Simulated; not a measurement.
# Bands by layer and vacuum level of TiN(100) with 1 of 4 top-layer N replaced by F, part 3 of 3

Wanted: the bands by layer, the work function or ionisation potential, and valence spectra of TiN(100) with 1 of 4 top-layer N replaced by F.

DFT, PBE, plane-wave PAW, default files, scalar-relativistic.

So far, work function, upper face (eV): step 2 (relaxation) 2.99.

### 3. Bands by layer (continued)

Maxima picked by a test of local sharpness, so broad peaks and shoulders can be missing; peaks within 0.45 eV of a curve's cut are left out. Valence peaks, by row:

```csv
photon energy (eV),binding energy (eV),height (% of the maximum within 13 eV),main shell,its share (%)
21.2,4.85,100,N 2p,75.47
21.2,0.4,29.17,Ti 3d,82.57
60,15.1,25.58,N 2s,70.02
60,6.7,64.1,F 2p,49.27
60,4.85,100,N 2p,53.75
60,0.4,50.54,Ti 3d,91.48
150,24.9,9.992,F 2s,95.77
150,15.1,54.3,N 2s,81.16
150,6.7,67.59,F 2p,49.67
150,4.85,100,Ti 3d,55.95
150,0.4,61.98,Ti 3d,93.74
1487,24.9,99.78,F 2s,97.87
1487,15.1,406.6,N 2s,92.91
1487,6.65,86.81,F 2p,30.68
1487,4.9,100,Ti 3d,48.78
1487,0.35,59.09,Ti 3d,82.51
5950,24.9,141.4,F 2s,97.46
5950,15.15,553.6,N 2s,88.1
5950,6.6,100,Ti 4s,70.17
5950,0.3,28.09,Ti 4s,42.65
```

The planar mean, electrostatic potential oscillates, so the rows of the table below give means over windows of 1 Å about each position, cut where the curve ends. Its maxima inside the range that stand out by 2 % of the span (Å: eV): 8.1: -2.31, 10.2: -2.67, 12.3: -2.73. Its minima: 7.1: -18.6, 9.1: -18.9, 11.3: -18.9, 13.4: -16.6.

From the Fermi level. Table of planar mean, electrostatic potential by z; means over each step:

```csv
z (Å),"planar mean, electrostatic potential (eV)"
0,2.77
1,2.56
2,2.43
3,2.42
4,2.37
5,2.02
6,-2.17
7,-15.7
8,-4.80
9,-15.5
10,-5.80
11,-14.4
12,-7.05
13,-11.7
14,-7.85
15,1.74
16,2.93
17,2.98
18,2.99
19,2.99
20,2.96
```

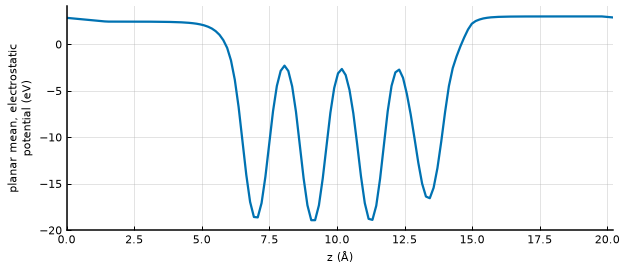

Planar mean, electrostatic potential against z.

The intensity has structure finer than the step of the table below, so its rows give means over 2 eV, whole bins alone (the curve runs from -26.8 to 1.38 eV). Peaks (eV: height): F K -6.9: 99.3; F K, E along x -6.9: 113; F K, E along y -6.9: 113; F K, E along z -6.6: 103; Ti L-alpha -15.1: 16.3, -4.9: 97.9, -0.3: 99.5.

Shapes are the site's partial DOS without matrix elements, which overweights lines from ligand s bands. The intensity by emission energy less the core level's binding energy, zero at the Fermi level; means over each step; 7 of 9 lines; values in % of the unpolarised maximum:

| emission energy less the core level's binding energy (eV) | F K | F K, E along x | F K, E along y | F K, E along z | Ti L-alpha | N K | N K, E along x |
| --- | --- | --- | --- | --- | --- | --- | --- |
| -24 | 0.0513 | 0.0452 | 0.0452 | 0.0635 | 0.226 | 0.0502 | 0.0509 |
| -22 | 0.0577 | 0.0580 | 0.0580 | 0.0569 | 0.224 | 0.0627 | 0.0633 |
| -20 | 0.0756 | 0.0772 | 0.0772 | 0.0723 | 0.372 | 0.0824 | 0.0830 |
| -18 | 0.105 | 0.108 | 0.108 | 0.0990 | 0.977 | 0.120 | 0.119 |
| -16 | 0.160 | 0.167 | 0.167 | 0.147 | 8.63 | 0.285 | 0.272 |
| -14 | 0.267 | 0.283 | 0.283 | 0.235 | 7.57 | 0.329 | 0.313 |
| -12 | 0.497 | 0.524 | 0.524 | 0.443 | 1.25 | 0.409 | 0.417 |
| -10 | 1.42 | 1.54 | 1.54 | 1.17 | 1.42 | 0.916 | 0.947 |
| -8 | 23.6 | 28.7 | 28.7 | 13.3 | 9.16 | 8.09 | 8.84 |
| -6 | 43.3 | 38.0 | 38.0 | 54.0 | 51.9 | 57.3 | 59.4 |
| -4 | 4.20 | 4.09 | 4.09 | 4.43 | 66.2 | 69.8 | 66.5 |
| -2 | 1.17 | 1.04 | 1.04 | 1.43 | 32.7 | 7.30 | 8.09 |
| 0 | 1.19 | 0.745 | 0.745 | 2.00 | 51.0 | 3.73 | 3.82 |

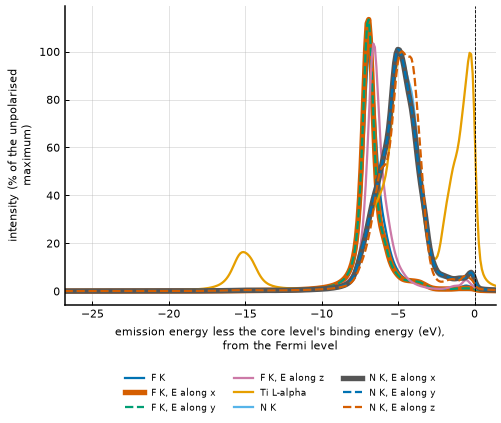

Intensity, plotted against emission energy less the core level's binding energy.

Sums over each group's atoms; left-over states aren't shared out by site. Site centres, by row:

| group | element | shell | occupied states | centre of occupied part (eV) | centre up to the window's top (eV) |
| --- | --- | --- | --- | --- | --- |
| layer 1 | F | 2s | 1.917 | -24.66 | -24.26 |
| layer 1 | F | 2p | 5.633 | -6.558 | -6.453 |
| layer 1 | Ti | 4s | 1.789 | -10.03 | -8.469 |
| layer 1 | Ti | 3d | 10.93 | -4.019 | -2.457 |
| layer 1 | N | 2s | 4.687 | -14.33 | -14.27 |
| layer 1 | N | 2p | 12.31 | -4.488 | -4.341 |
| layer 2 | Ti | 4s | 1.846 | -11.06 | -10.62 |
| layer 2 | Ti | 3d | 11.18 | -4.512 | -3.002 |
| layer 2 | N | 2s | 6.005 | -15.12 | -14.95 |
| layer 2 | N | 2p | 16.29 | -5.229 | -5.079 |
| layer 3 | N | 2s | 6.033 | -15.09 | -14.85 |
| layer 3 | N | 2p | 16.27 | -5.2 | -5.02 |
| layer 3 | Ti | 4s | 1.838 | -11.43 | -11.12 |
| layer 3 | Ti | 3d | 11.05 | -4.71 | -3.22 |
| other layers | Ti | 4s | 1.838 | -9.808 | -7.111 |
| other layers | Ti | 3d | 10.77 | -4.232 | -2.296 |
| other layers | N | 2s | 6.258 | -14.37 | -14.27 |
| other layers | N | 2p | 16.55 | -4.471 | -4.284 |

Window up to 1.1 eV. Shell moments, by row:

```
element  shell  occupied states an atom  centre of occupied part (eV)  rms width of occupied part (eV)  centre up to the window's top (eV)  rms width up to the window's top (eV)
      F     2s                    1.917                        -24.66                            2.065                              -24.26                                  3.744
      F     2p                    5.633                        -6.558                             1.03                              -6.453                                  1.335
     Ti     4s                    0.457                        -10.59                            5.222                              -9.155                                  6.137
     Ti    4p*                   0.1732                        -7.016                            4.893                              -5.737                                  5.286
     Ti     3d                    2.746                         -4.37                            3.844                              -2.723                                  3.917
      N     2s                    1.532                        -14.75                            1.926                               -14.6                                  2.433
      N     2p                    4.095                        -4.869                            1.346                                -4.7                                  1.627
```

Recipe: projected DOS times atomic cross section and asymmetry factor (unpolarised light, 90° from the beam), occupied states only, Fermi edge at 300 K, a Lorentzian width of 0.1 eV growing by 0.05 eV per eV of binding energy, and a resolution of 0.6 eV. Each atom is damped by exp[−depth/(λ cos θ)], θ = 30° from the normal, λ from the universal curve. Curves are cut 10 eV under the photon energy, above any shell that the free atom's threshold puts out of reach, or at the lower edge of the window: 11.2 eV at 21.2 eV, 26.9 eV at 60 eV, 26.9 eV at 150 eV, 26.9 eV at 1486.7 eV and 26.9 eV at 5950 eV. A star in tables and legends marks shells that hold the states left over by the projection (0.7 % of the filled ones), a stand-in for orbitals that the files don't project on. Matrix elements of the solid and inelastic losses aren't modelled, nor non-dipole terms, which matter above 3 keV.

How the area divides among the shells (%):

```csv
shell,21.2 eV,60 eV,150 eV,1486.7 eV,5950 eV
F 2s,0.0,1.3,3.8,13.5,15.7
F 2p,4.9,11.1,9.7,2.8,0.8
Ti 4s,0.1,0.3,0.7,7.2,19.0
Ti 3d,29.8,44.0,46.1,13.9,2.4
N 2s,0.0,9.4,18.9,56.6,60.4
N 2p,65.2,33.8,20.7,5.4,1.3
```

Cross sections used, in Mb an electron:

```csv
shell,21.2 eV,60 eV,150 eV,1486.7 eV,5950 eV
F 2s,-,0.35,0.17,0.0014,3.0e-5
F 2p,2.0,1.1,0.16,1.3e-4,6.9e-7
Ti 4s,0.081,0.043,0.013,2.3e-4,1.0e-5
Ti 3d,2.5,1.2,0.16,9.2e-5,3.0e-7
N 2s,-,0.42,0.12,5.8e-4,1.0e-5
N 2p,3.1,0.61,0.053,2.8e-5,1.2e-7
```

Regions along c: top from 12.0 to 18.3 Å, middle from 8.4 to 12.0 Å.

The largest force component on a free atom is 0.021 eV/Å, so the atoms are at rest for these settings too. The starting moments died away, so the state found is non-magnetic. At the Fermi level the DOS is 20.03 states/eV a cell, and on the broadened curves Ti 3d holds 84 % of the total there.

### 4. Outcome

- work function: 2.99 eV (other face 2.43 eV)
- Ti 3d centre of the filled part above −10 eV, from the plotted curve, layer 1: -3.25 eV
- Ti 3d centre of the filled part above −10 eV, from the plotted curve, layer 3: -3.80 eV

In words: The Fermi level of TiN(100) with 1 of 4 top-layer N replaced by F lies 2.99 eV (other face 2.43 eV) below the vacuum. Only the strongest levels a point were stored, too few to count surface states. At 21.2 eV the valence spectrum has its highest listed peaks within 10.8 eV at 0.4 eV (Ti 3d) and 4.8 eV (N 2p). At 1486.7 eV the valence spectrum has its highest listed peaks within 13 eV at 0.3 eV (Ti 3d), 4.9 eV (mixed, Ti 3d leading) and 6.7 eV (mixed, F 2p leading), and the deeper N 2s line at 15.1 eV is higher still. The shell named is the one with most of the intensity, cross sections included, not always the one with most states there. In the main run, from 1486.7 eV towards hard X-rays the Ti 4s share grows by 12 points, as its cross section falls more slowly with photon energy than those of the shells it gains on. The slab's own atoms span 7.3 Å, so bulk bands appear as a few quantum-well levels, and states of the two faces can mix. The program warns of density or levels in the vacuum in some of these runs, so vacuum levels and energy differences can be a little off.

Measured cost of the runs behind these results (PBE, spin-polarised, Ti16N15F, 32 atoms, k-mesh 6×6×1, cutoff 420 eV), all on 4 threads of Intel Xeon at 2.80GHz (Skylake/Cascade Lake), shared host:

| run | wall time |
| --- | --- |
| relaxation of atoms | 11 min |
| SCF, states at listed k-points and DOS | 12 min |

[Logs are printed without paths, hosts, clocks, repeated set-up lines and the standing remarks that a program may print on its own settings, such as how far it seeks lower states.]

[Hosts, paths, dates, database ids (printed as entryN), source tags and the programs' standing remarks are cut or masked in the printed files.]

[Maps of the electrostatic potential energy from the program leave out the sawtooth potential of an applied field or a dipole correction, so their vacuum need not be flat; work functions include it.]
